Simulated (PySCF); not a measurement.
# MnO4 (SMILES [O]=[Mn](=[O])(=[O])[O-]) (charge −1): what the fields show

```xyz
5

O     0.2970   -1.1610    0.7891
Mn    0.0271   -0.1324   -0.3731
O    -0.5613    1.1995    0.2275
O    -1.0036   -0.7482   -1.3917
O     1.3762    0.1805   -1.1218
```

Geometry: PBE0-D3(BJ)/def2-SVP.

All numbers below come from PySCF, PBE0/def2-SVPD, SCF density, gas phase.

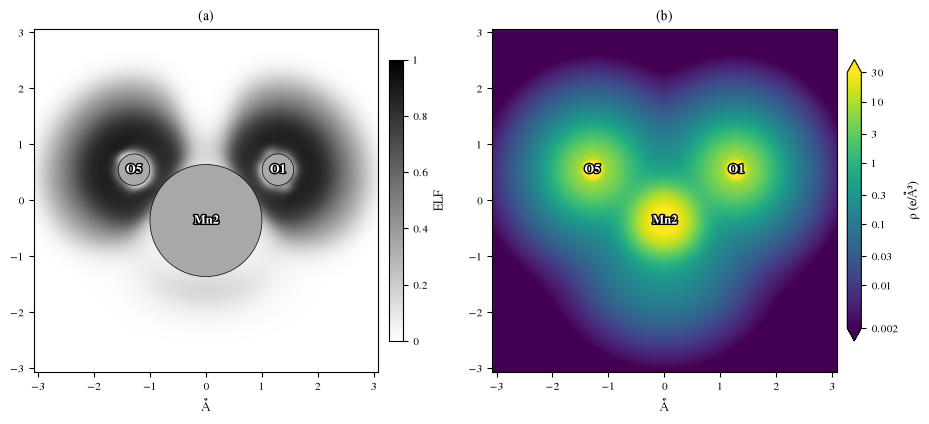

Figure 1. (a) ELF; (b) total electron density on the plane of atoms O1, Mn2 and O5. Grey discs cover the atomic cores in the ELF map.

> What do the fields say about this system?

Atoms in the plane: O and Mn. Mn–O (1.57 Å): the density is about 1.9 e/Å³ at the midpoint; the ELF peaks at about 0.75 in the valence shell of O, 0.5 Å from its nucleus, and is about 0.35 at the midpoint.

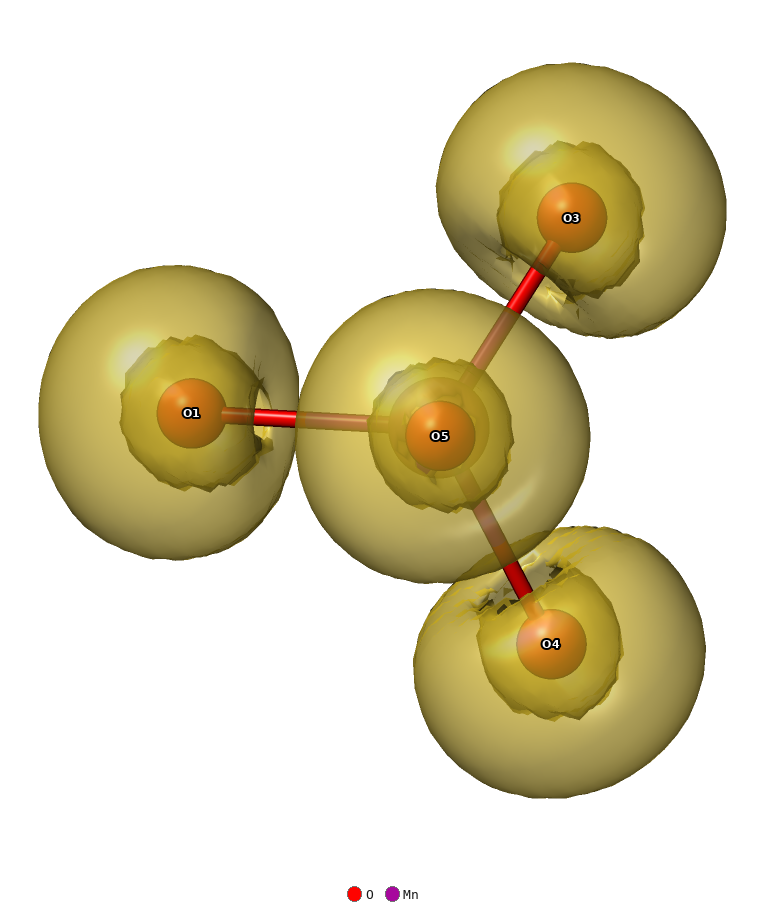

Figure 2. Isosurface of the ELF at 0.75 (yellow), seen at a tilt. Only the valence region is drawn (cores and ρ < 0.01 e/Å³ removed).

> Describe the localisation domains.

The surface consists of four regions wrapped around O (the valence shell of each).

Timing: the TDDFT PBE0/def2-SVPD run behind this (5 atoms in its input) took 36 s (wall time) on one thread (processor not recorded).
